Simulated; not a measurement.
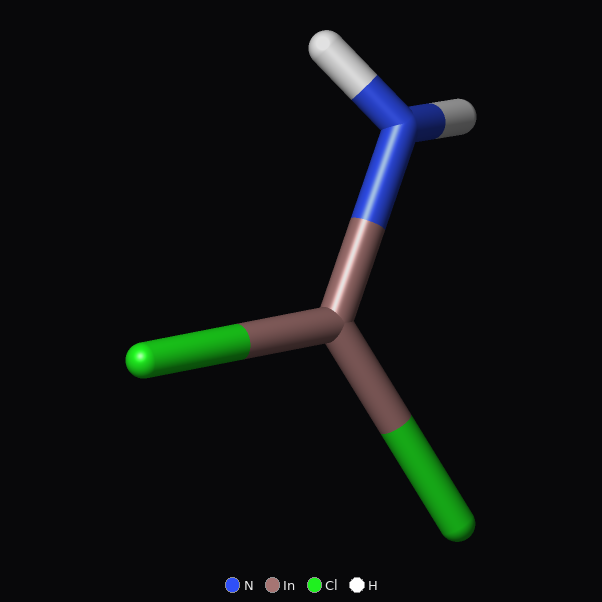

Rendered structure (stick style).

The computed structure is the end point of a PBE0-D4/def2-TZVP optimisation.

Question: Which formula does it have?

Answer: Cl₂H₂InN, 6 atoms: 2 chlorine, 2 hydrogen, 1 indium and 1 nitrogen.

Question: How many bonds of each kind are drawn?

Answer: 2 Cl–In, 2 N–H, 1 In–N.

More results for the same structure follow; atom numbers are the same in all pictures, views and colours differ.

## Charges

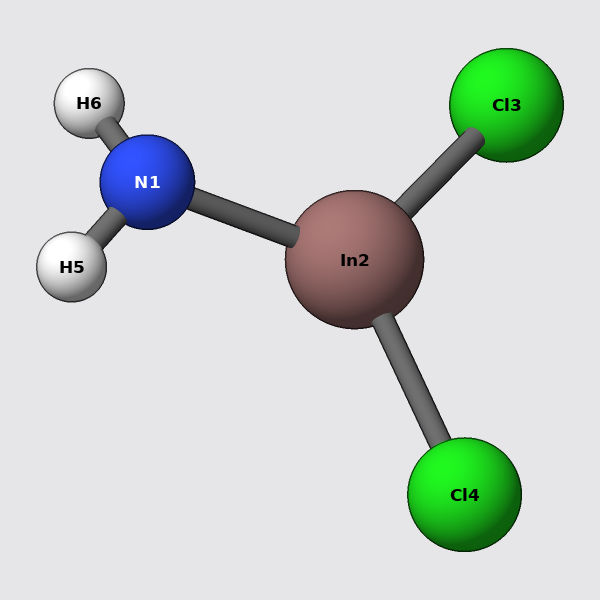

The questions are on Mulliken charges. Level of theory: RKS r2SCAN-D4/def2-TZVPP, core potentials on In.

List the Mulliken charges.

```csv
atom,value (e)
N1,−0.49
In2,0.89
Cl3,−0.36
Cl4,−0.36
H5,0.16
H6,0.16
```

## Vibrations

Harmonic vibrations computed with RKS PBE0-D4/def2-TZVP, core potentials on In at a stationary point of the same level.

Question: How many vibrational modes are there, and where do they lie?

Answer: 12 modes: 91, 102, 118, 279, 357, 384, 440, 635, 812, 1549, 3563, 3669 cm⁻¹.

## Electronic properties

Properties computed with RKS B3LYP-D4/def2-TZVPP, core potentials on In.

Question: Give the dipole moment at this level.

Answer: 2.92 D.

Question: What is the LUMO energy (Kohn–Sham orbital)?

Answer: −2.39 eV.

Question: Give the HOMO energy (Kohn–Sham orbital) at this level.

Answer: −7.84 eV.

Mulliken values depend strongly on the basis set and can even reverse the polarity of a bond.

Wall time of the runs with 6 atoms in the input: B3LYP-D4/def2-TZVPP single point, 7.5 s; r2SCAN-D4/def2-TZVPP single point, 8 s; PBE0-D4/def2-TZVP relaxation, 40 s; PBE0-D4/def2-TZVP vibrational analysis, 2.7 min. They ran on 2 threads (processor not recorded). Each time covers all that its run computed. The program was a development build.
